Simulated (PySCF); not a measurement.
Input file:

```
{"job": {"kind": "nmr", "xc": "PBE0", "basis": "pcSseg-1"}, "charge": 0, "multiplicity": 1}
C      2.684171     1.237759     0.287254
C      1.770528     0.295022    -0.354973
C      1.236813    -0.293967    -1.375795
C      0.689405    -0.715295    -0.019346
Si    -1.015306    -0.168351     0.608043
B     -1.777052     1.385844    -0.343876
F     -1.286235     2.578787    -0.080285
C     -2.147151    -1.734136     0.350393
F     -2.349553    -1.954843    -0.982796
F     -3.387693    -1.518275     0.881297
H      3.246164     1.799275    -0.456838
H      2.116611     1.928940     0.910536
H      3.380346     0.701016     0.932258
H      1.147519    -0.471618    -2.417614
H      1.034281    -1.679860     0.359606
H     -0.949104    -0.086569     2.083290
H     -2.617996     1.381601    -1.167772
H     -1.784506    -2.679009     0.774962
```

Run with:

```sh
OMP_NUM_THREADS=1 python probes_run.py task.json out
```

Geometry: GFN2-xTB.

Level of theory: PBE0/pcSseg-1, SCF density, gas phase, non-relativistic in PySCF 2.14.0.

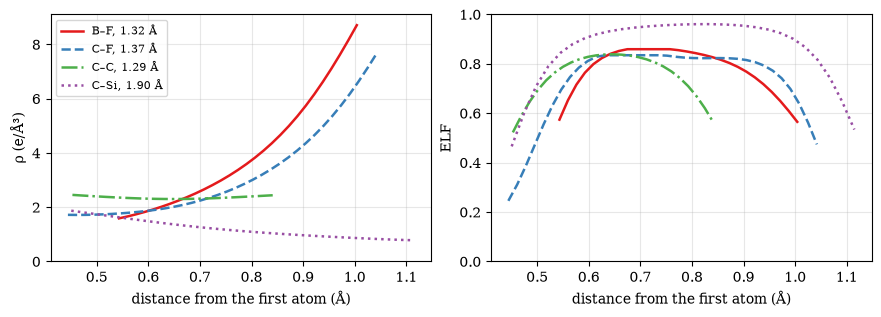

C₅H₈BF₃Si. Electron density and electron localisation function along straight lines between neighbouring atoms. The curves leave out the atomic cores.

> What kind of bonding do the profiles show?

B–F (1.32 Å): the density is about 2.2 e/Å³ at the midpoint; the ELF peaks at about 0.85 between the atoms (a polar covalent bond).
C–F (1.37 Å): ρ at the midpoint is about 2.2 e/Å³, with its minimum of 1.7 e/Å³ about 0.5 Å from C; the ELF peaks at about 0.85 between the atoms; a polar covalent bond.
C–C (1.29 Å): ρ is about 2.3 e/Å³ halfway; the ELF peaks at about 0.85 between the atoms (a short, multiple covalent bond).
C–Si (1.90 Å): ρ is about 0.92 e/Å³ halfway; the ELF peaks at about 0.95 between the atoms (a covalent bond).

Timing: the PBE0/pcSseg-1 NMR shielding run behind this (18 atoms in its input) took 3.8 min (wall time) on one thread of Intel Xeon at 2.5 GHz, with a peak memory of 0.97 GiB. The host was shared with other jobs.
